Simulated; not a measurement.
# Into the barrier: TiC/MgO/TaN

The density of states of TiC/MgO/TaN, layer by layer along the current (PBE). Dotted lines bound the barrier, the dashed one is the Fermi level; the scale's end colour stands for higher values too. The parts are TiC rock salt (001), MgO rock salt (001) and TaN rock salt (001). To fit on one net, parts of the stack are strained in the plane by up to 2.0 %. Spin–orbit coupling is left out. The stack stands between vacuum, so its outermost layers are free surfaces.

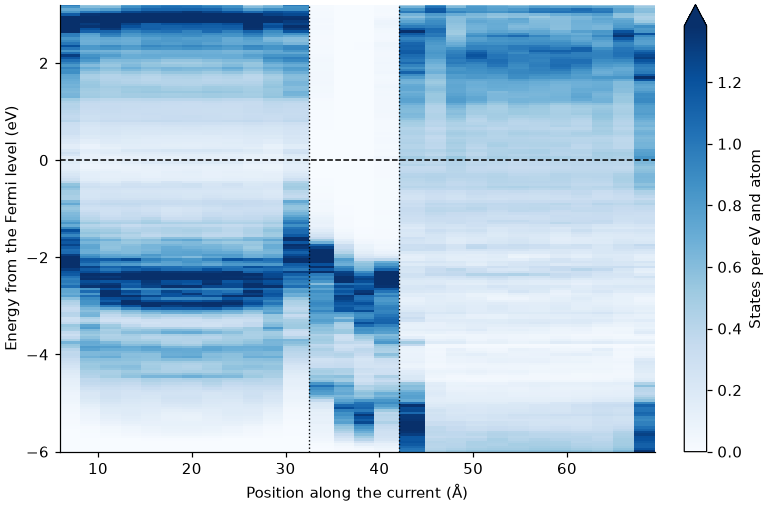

Within 0.15 eV of the Fermi level the layers inside the left electrode have 0.11 to 0.16 states per eV and atom and those inside the right one about 0.41; the barrier's first layer has 0.0034 (Mg/O), its last one 0.028 (Mg/O), and those between them 0.00098 to 0.0040. Only some of the empty bands were computed, so the map stops below the last of them and may lack states near its top.

Cost of the run (SCF, transmission and DOS, PBE, MgTa3Ti3C3N3O, 56 atoms, k-mesh 10×10×1, cutoff 420 eV): 18 min of wall time on 4 threads of Arm Neoverse V1, shared host.
